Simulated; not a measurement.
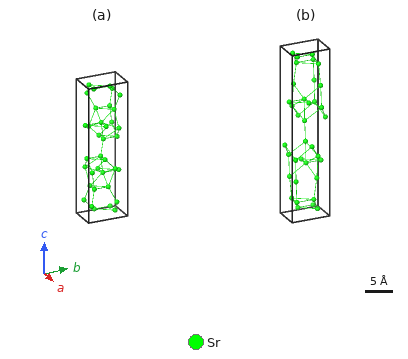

The structure of crystalline Sr (built on the alpha-boron_166 type) (coarse preliminary run) before (left) and after (right) a relaxation, at one scale.

Style: ball-and-stick. Shown: the conventional cell (3 times the calculation's cell), slightly off an axis. Lengths and directions refer to the drawn axes.

Case: alpha-boron type (R-3m, No. 166).

Theory: DFT PBEsol, scalar-relativistic, plane waves, PAW. Set-up: plane-wave cutoff 420 eV; k-point mesh 3 × 3 × 3; occupations gaussian; smearing width 0.1 eV; no spin polarisation; cell and atoms relaxed; force threshold 0.04 eV/Å; at most 70 steps.

Question: Describe what moved and what it gained.

Answer: The largest moves relative to the cell, 1.10 Å, are those of Sr atoms. Cell: a = b 9.960 → 9.606 Å (−3.6 %), c 25.480 → 31.742 Å (+24.6 %). Volume +15.9 %. Some distances before and after: Sr–Sr 6.409 → 4.303 Å, Sr–Sr 3.552 → 5.303 Å, Sr–Sr 3.385 → 4.069 Å, Sr–Sr 3.646 → 4.158 Å. Bonds break: Sr–Sr (3.55 → 5.30 Å). Among the angles between lasting bonds that change: Sr–Sr–Sr 129.2° → 175.5°, Sr–Sr–Sr 107.0° → 92.0°. The space group stays R-3m (No. 166). Over 9 accepted moves (11 points after the start) the energy falls by 384 meV per atom. Largest force component: 1.1 eV/Å at the start, 0.015 eV/Å at the end. Pressure: 3.33 GPa at the start and 0.04 GPa at the end. The line search rejected the trial step at point 8 of the run. At 1 point the geometry stayed and the basis and grid were re-selected for the new cell (energy shift of 1.2 meV per atom at most each time). The run took about 5 core-minutes on a shared host.
